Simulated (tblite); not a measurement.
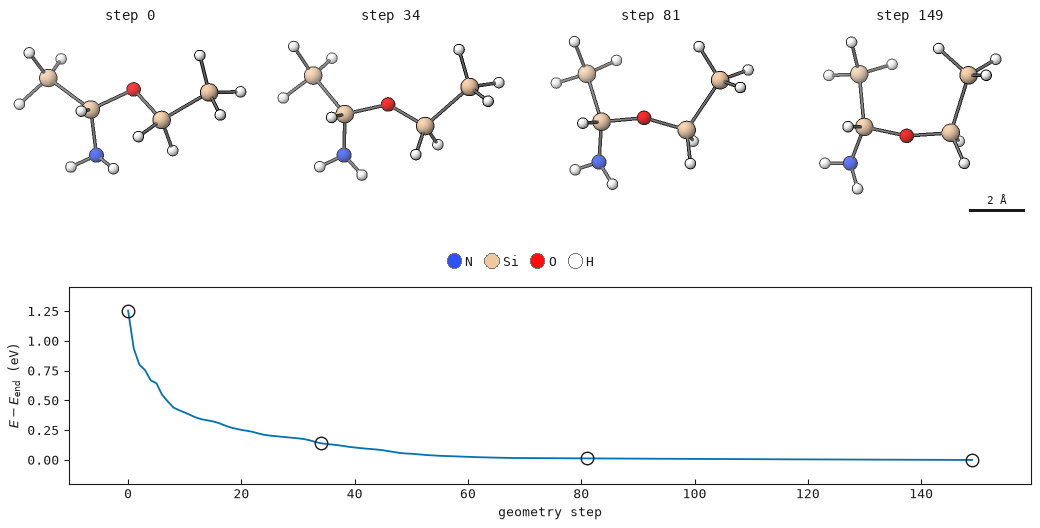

Frames of a relaxation of Si4NH11O, marked on the history of the run. The picture is a ball-and-stick view, seen at a tilt.

Level of theory: tblite, GFN2-xTB geometry optimisation, gas phase. 

Describe the path.

The largest move after the best rigid fit is that of an H atom, 2.02 Å. Largest moves by element: H 2.02 Å, O 1.96 Å, Si 1.18 Å, N 1.01 Å. Some distances before and after: Si–Si 2.733 → 3.174 Å, O–Si 1.737 → 1.621 Å, Si–Si 2.190 → 2.295 Å, Si–Si 2.216 → 2.301 Å. Among the angles between lasting bonds that change: Si–O–Si 104.0° → 155.3°, Si–N–H 106.7° → 118.7°, Si–N–H 108.9° → 119.6°. Among other motions, groups turn about O–Si by about 155°, O–Si by about 135°, Si–Si by about 50°. After 149 geometry steps the energy has fallen by 1.255 eV. From step 0 to 34: an H atom moves most (0.92 Å), energy −1.114 eV. From step 34 to 81: an H atom moves most (1.01 Å), energy −0.127 eV. From step 81 to 149: an H atom moves most (0.80 Å), energy −0.013 eV.

```csv
step,"E − E(0), eV"
0,0.0000
1,-0.3190
2,-0.4547
3,-0.5006
4,-0.5862
5,-0.6103
6,-0.7074
7,-0.7624
8,-0.8144
9,-0.8368
10,-0.8564
17,-0.9635
25,-1.0498
32,-1.0891
39,-1.1445
47,-1.1881
54,-1.2176
61,-1.2306
69,-1.2386
76,-1.2408
83,-1.2422
90,-1.2439
98,-1.2460
105,-1.2474
112,-1.2486
120,-1.2505
127,-1.2519
134,-1.2527
142,-1.2540
149,-1.2547
```

Timing: the GFN2-xTB geometry optimisation behind this (17 atoms in its input) took 2.3 s of wall time on one thread of Arm Neoverse N1, with a peak memory of 0.18 GiB. The host was shared with other jobs.
